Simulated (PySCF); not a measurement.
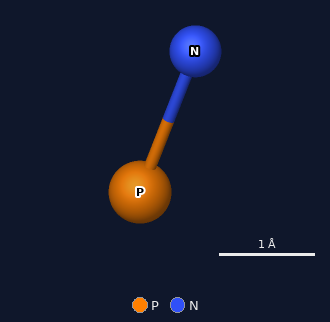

**Figure 1.** The input geometry (ball-and-stick view, seen at an oblique angle).

Single-point calculation, with input and output: PN

- system: PN
- method: RHF/6-31+g* (PySCF 2.14.0)

## The input
```python
from pyscf import gto, scf, solvent

mol = gto.M(
    atom='P 0 0 0; N 0 0 1.78',
    basis='6-31+g*',
    charge=0,
    spin=0,
    verbose=4,
)
mf = scf.RHF(mol)
mf = solvent.PCM(mf)
mf.with_solvent.eps = 32.6
mf.kernel()
mf.analyze()
print('orbital energies (hartree):', mf.mo_energy[..., max(0, mol.nelec[1]-3):mol.nelec[0]+3].round(4))
```

Command:
```bash
OMP_NUM_THREADS=1 python input.py
```

## Log
```
PySCF version 2.14.0

[INPUT] verbose = 4
[INPUT] num. atoms = 2
[INPUT] num. electrons = 22
[INPUT] charge = 0
[INPUT] spin (= nelec alpha-beta = 2S) = 0
[INPUT] symmetry False subgroup None
[INPUT] Mole.unit = angstrom
[INPUT] Symbol           X                Y                Z      unit          X                Y                Z       unit  Magmom
[INPUT]  1 P      0.000000000000   0.000000000000   0.000000000000 AA    0.000000000000   0.000000000000   0.000000000000 Bohr   0.0
[INPUT]  2 N      0.000000000000   0.000000000000   1.780000000000 AA    0.000000000000   0.000000000000   3.363712501726 Bohr   0.0

nuclear repulsion = 31.2155096329214
number of shells = 18
number of NR pGTOs = 86
number of NR cGTOs = 40
basis = 6-31+g*
ecp = {}

******** <class 'pyscf.solvent._attach_solvent.PCMRHF'> ********
method = PCMRHF
initial guess = minao
damping factor = 0
level_shift factor = 0
DIIS = <class 'pyscf.scf.diis.CDIIS'>
diis_start_cycle = 1
diis_space = 8
diis_damp = 0
SCF conv_tol = 1e-09
SCF conv_tol_grad = None
SCF max_cycles = 50
direct_scf = True
direct_scf_tol = 1e-13
******** <class 'pyscf.solvent.pcm.PCM'> (In testing) ********

WARN: PCM is an experimental feature. It is still in testing.
Features and APIs may be changed in the future.

lebedev_order = 29 (302 grids per sphere)
eps = 32.6
frozen = False
Set gradient conv threshold to 3.16228e-05
Initial guess from minao.
PCM E_diel = -0.000127028737323051
Solvent Energy = -0.000127028737323051
init E= -394.572286646503
  HOMO = -0.279819643614152  LUMO = -0.0708192477177265  gap/eV = 5.68719
PCM E_diel = -0.0221871060582751
Solvent Energy = -0.0221871060582751
cycle= 1 E= -395.019712636249  delta_E= -0.447  |g|=  0.2  |ddm|= 1.59
  HOMO = -0.407467223397303  LUMO = -0.0180380475946359  gap/eV = 10.59691
PCM E_diel = -0.0110911308040281
Solvent Energy = -0.0110911308040281
cycle= 2 E= -395.032615881311  delta_E= -0.0129  |g|= 0.121  |ddm|= 0.413
  HOMO = -0.407221707806804  LUMO = -0.00960759504675638  gap/eV = 10.81963
PCM E_diel = -0.0207182911805096
Solvent Energy = -0.0207182911805096
cycle= 3 E= -395.03570511276  delta_E= -0.00309  |g|= 0.076  |ddm|= 0.152
  HOMO = -0.394219818398371  LUMO = -0.00043740371877938  gap/eV = 10.71537
PCM E_diel = -0.0174434236076182
Solvent Energy = -0.0174434236076182
cycle= 4 E= -395.037320815799  delta_E= -0.00162  |g|= 0.0119  |ddm|= 0.0592
  HOMO = -0.395450049489452  LUMO = -0.000773765240219407  gap/eV = 10.73969
PCM E_diel = -0.017726203576446
Solvent Energy = -0.017726203576446
cycle= 5 E= -395.037448770319  delta_E= -0.000128  |g|= 0.00379  |ddm|= 0.0301
  HOMO = -0.395470399493766  LUMO = -0.00100084235340633  gap/eV = 10.73406
PCM E_diel = -0.0176331111695049
Solvent Energy = -0.0176331111695049
cycle= 6 E= -395.037467908931  delta_E= -1.91e-05  |g|= 0.00246  |ddm|= 0.0115
  HOMO = -0.395407831385708  LUMO = -0.000934483373525836  gap/eV = 10.73417
PCM E_diel = -0.0175444639630805
Solvent Energy = -0.0175444639630805
cycle= 7 E= -395.037475226827  delta_E= -7.32e-06  |g|= 0.000576  |ddm|= 0.011
  HOMO = -0.395406522494437  LUMO = -0.000949470609496919  gap/eV = 10.73372
PCM E_diel = -0.0175102621345015
Solvent Energy = -0.0175102621345015
cycle= 8 E= -395.037475514296  delta_E= -2.87e-07  |g|= 8.31e-05  |ddm|= 0.00246
  HOMO = -0.395409144098252  LUMO = -0.000947106740635442  gap/eV = 10.73386
PCM E_diel = -0.0175059398854329
Solvent Energy = -0.0175059398854329
cycle= 9 E= -395.037475517866  delta_E= -3.57e-09  |g|= 1.64e-05  |ddm|= 0.000236
  HOMO = -0.395410629547606  LUMO = -0.000947265629268746  gap/eV = 10.73389
PCM E_diel = -0.0175049666735522
Solvent Energy = -0.0175049666735522
cycle= 10 E= -395.037475518009  delta_E= -1.43e-10  |g|= 1.88e-06  |ddm|= 4.07e-05
  HOMO = -0.395410581065615  LUMO = -0.000947103075470754  gap/eV = 10.73390
```

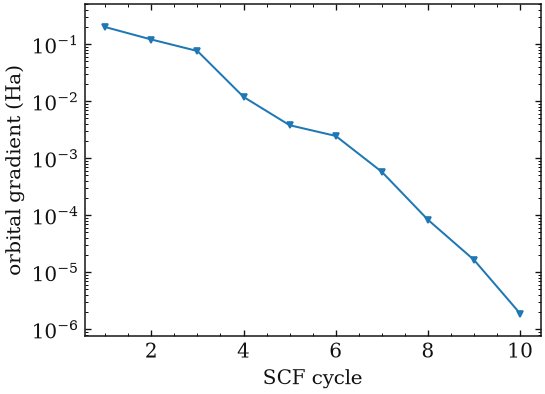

**Figure 2.** Convergence of the self-consistent field: orbital gradient against the SCF cycle. The residual falls at every step.

```
PCM E_diel = -0.0175049547583634
Solvent Energy = -0.0175049547583634
Extra cycle  E= -395.037475518013  delta_E= -3.24e-12  |g|= 1.06e-06  |ddm|= 3.59e-06
converged SCF energy = -395.037475518013
**** SCF Summaries ****
Total Energy =                        -395.037475518012684
Nuclear Repulsion Energy =              31.215509632921354
One-electron Energy =                 -606.727259974319850
Two-electron Energy =                  180.491779778144206
Two-electron Coulomb Energy =          209.377536746154874
DFT Exchange-Correlation Energy =      -28.885756968010668
HOMO-LUMO gap [eV] =                    10.733897970381598
**** MO energy ****
MO #1   energy= -80.0542857992579  occ= 2
MO #2   energy= -15.6776708497703  occ= 2
MO #3   energy= -7.59403105922533  occ= 2
MO #4   energy= -5.48515291475077  occ= 2
MO #5   energy= -5.48515291475076  occ= 2
MO #6   energy= -5.48319927271628  occ= 2
MO #7   energy= -1.05996786242079  occ= 2
MO #8   energy= -0.706068241341118 occ= 2
MO #9   energy= -0.468034385011633 occ= 2
MO #10  energy= -0.395410581065623 occ= 2
MO #11  energy= -0.395410581065615 occ= 2
MO #12  energy= -0.000947103075470754 occ= 0
MO #13  energy= -0.000947103075467942 occ= 0
MO #14  energy= 0.0678976831468421 occ= 0
MO #15  energy= 0.0811435918658199 occ= 0
MO #16  energy= 0.105940506188831  occ= 0
MO #17  energy= 0.105940506188835  occ= 0
MO #18  energy= 0.191970913512296  occ= 0
MO #19  energy= 0.213508892164583  occ= 0
MO #20  energy= 0.236929314707098  occ= 0
MO #21  energy= 0.236929314707109  occ= 0
MO #22  energy= 0.306988231888996  occ= 0
MO #23  energy= 0.560422659121558  occ= 0
MO #24  energy= 0.573286918668072  occ= 0
MO #25  energy= 0.573286918668075  occ= 0
MO #26  energy= 0.648282886157747  occ= 0
MO #27  energy= 0.868985122325705  occ= 0
MO #28  energy= 0.868985488276146  occ= 0
MO #29  energy= 0.871015129638321  occ= 0
MO #30  energy= 0.871015129638324  occ= 0
MO #31  energy= 1.10471062051589   occ= 0
MO #32  energy= 1.19484972328073   occ= 0
MO #33  energy= 1.19484972328074   occ= 0
MO #34  energy= 1.20081586631225   occ= 0
MO #35  energy= 1.54596136533402   occ= 0
MO #36  energy= 2.02097951281499   occ= 0
MO #37  energy= 2.0209804712474    occ= 0
MO #38  energy= 2.12162833765123   occ= 0
MO #39  energy= 2.12162833765123   occ= 0
MO #40  energy= 2.59793387549801   occ= 0
 ** Mulliken pop on meta-lowdin orthogonal AOs  **
 ** Mulliken pop  **
pop of  0 P 1s            1.99998
pop of  0 P 2s            1.99712
pop of  0 P 3s            1.83830
pop of  0 P 4s            0.00883
pop of  0 P 5s            0.00029
pop of  0 P 2px           1.99996
pop of  0 P 2py           1.99996
pop of  0 P 2pz           1.99998
pop of  0 P 3px           0.84752
pop of  0 P 3py           0.84752
pop of  0 P 3pz           0.89869
pop of  0 P 4px           0.00001
pop of  0 P 4py           0.00001
pop of  0 P 4pz           0.01533
pop of  0 P 5px           0.00004
pop of  0 P 5py           0.00004
pop of  0 P 5pz           0.00065
pop of  0 P 3dxy          0.00000
pop of  0 P 3dyz          0.00877
pop of  0 P 3dz^2         0.01069
pop of  0 P 3dxz          0.00877
pop of  0 P 3dx2-y2       0.00000
pop of  1 N 1s            1.99999
pop of  1 N 2s            1.81109
pop of  1 N 3s            0.00987
pop of  1 N 4s            0.00392
pop of  1 N 2px           1.12059
pop of  1 N 2py           1.12059
pop of  1 N 2pz           1.39640
pop of  1 N 3px           0.02080
pop of  1 N 3py           0.02080
pop of  1 N 3pz           0.00372
pop of  1 N 4px           0.00021
pop of  1 N 4py           0.00021
pop of  1 N 4pz           0.00068
pop of  1 N 3dxy          0.00000
pop of  1 N 3dyz          0.00210
pop of  1 N 3dz^2         0.00447
pop of  1 N 3dxz          0.00210
pop of  1 N 3dx2-y2       0.00000
 ** Mulliken atomic charges  **
charge of    0P =      0.51753
charge of    1N =     -0.51753
Dipole moment(X, Y, Z, Debye):  0.00000,  0.00000, -5.22727
orbital energies (hartree): [-0.468  -0.3954 -0.3954 -0.0009 -0.0009  0.0679]
```

## Results in brief

```json
{"quantity": "outcome", "value": "converged"}
{"quantity": "SCF energy", "value": "−395.037476 hartree"}
{"quantity": "dipole moment", "value": "5.23 D"}
{"quantity": "hardware", "value": "1 CPU thread, shared host"}
{"quantity": "wall time", "value": "2.3 s"}
```

## Notes

Notes on the run: PCM is an experimental feature.

Hardware used: one thread of Arm Neoverse V1. The machine was shared with other jobs.
